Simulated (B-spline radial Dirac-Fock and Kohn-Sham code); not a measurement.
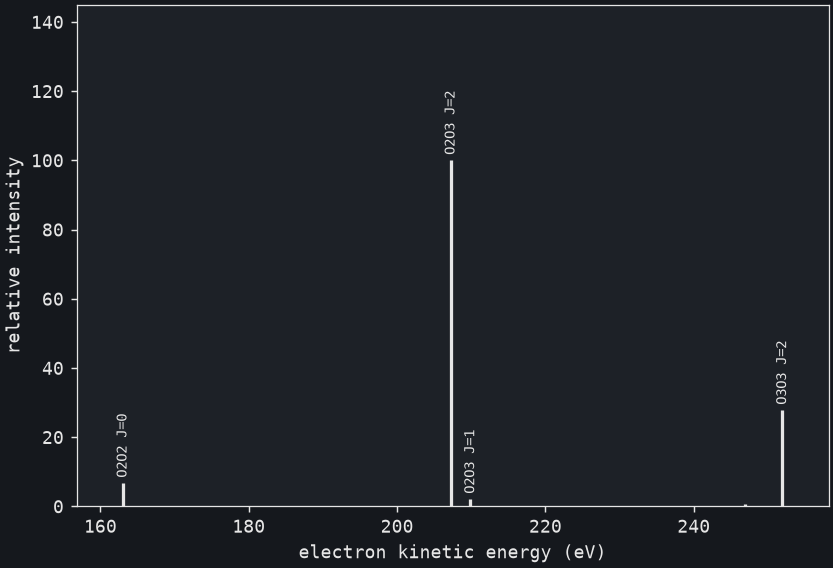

Fig. 1. The Auger multiplet of an N5 hole with both final holes in O23, lines labelled by the leading pair of holes and J, as sticks. Kinetic energies count from the vacuum level; very weak lines are left out. Lines are named by their largest jj component, which in light atoms can differ from the customary names. The figure is for actinium in charge state +2 (Ac²⁺). Computed with a B-spline radial code: Dirac–Fock ΔSCF energies in intermediate coupling of the two holes, Coulomb rates, valence shells as spectators.

The strongest line is N5-O2O3 J=2 at 207.2 eV (73 % of the multiplet), followed by N5-O3O3 J=2 at 251.9 eV (20 %), N5-O2O2 J=0 at 163.0 eV (4.9 %), N5-O2O3 J=1 at 209.9 eV (1.5 %). The lines shown span 163.0 eV to 251.9 eV.

Timing: the run behind this took 70 s (wall time) on one thread of Intel Xeon Platinum 8375C (Ice Lake). The host was shared with other jobs.
